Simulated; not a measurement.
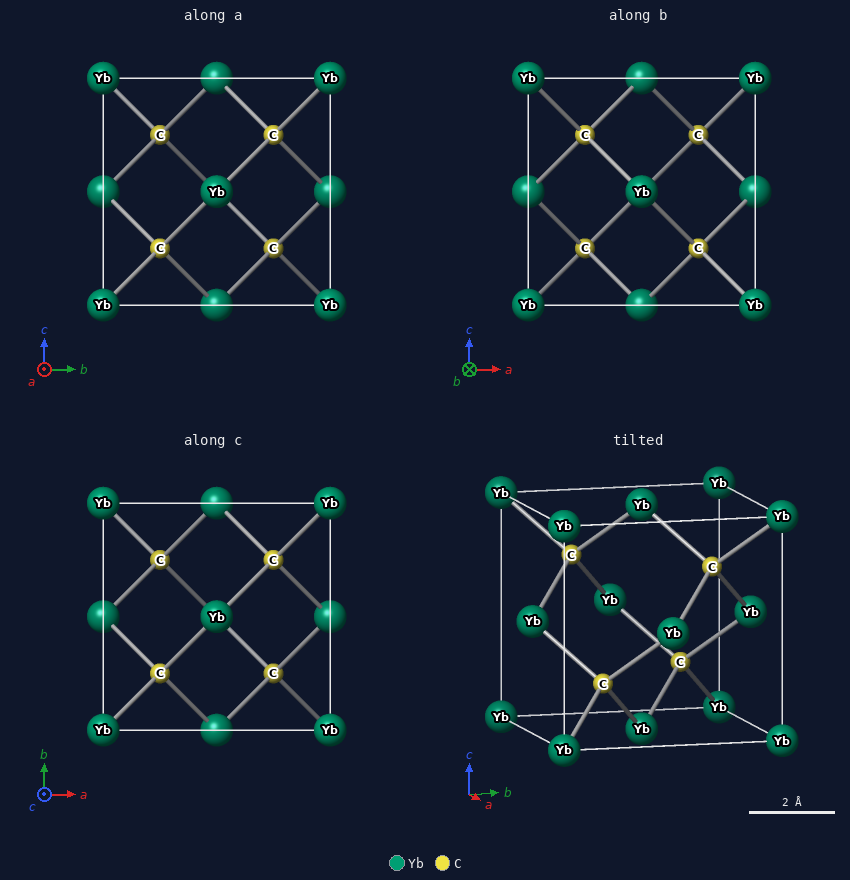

Crystal structure, ball-and-stick style, seen along the a axis, along the b axis, along the c axis and slightly off an axis. One conventional unit cell is framed, with atoms on its boundary repeated.

Lattice parameters: a = 5.393 Å, b = 5.393 Å, c = 5.393 Å, α = 90.00°, β = 90.00°, γ = 90.00°. Put a along x and b in the xy plane.

Q: Put the structure into a POSCAR file.

A:
```
Yb C
1.0
     5.393    0.000    0.000
     0.000    5.393    0.000
     0.000    0.000    5.393
Yb C
4 4
Direct
  0.0000 0.0000 0.0000
  0.0000 0.5000 0.5000
  0.5000 0.0000 0.5000
  0.5000 0.5000 0.0000
  0.2500 0.2500 0.7500
  0.2500 0.7500 0.2500
  0.7500 0.2500 0.2500
  0.7500 0.7500 0.7500
```

The structure comes from a structure type filled with these elements by a generator (whether the compound takes this form wasn't checked). The cell was then set to another volume. It went into a calculation with the program.

Run time: the r2SCAN single point behind this (2 atoms in its input) needed 50 s of wall time on 2 threads of Arm Neoverse V1, with a peak memory of 0.56 GiB. The host was shared with other jobs. The program was a development build.
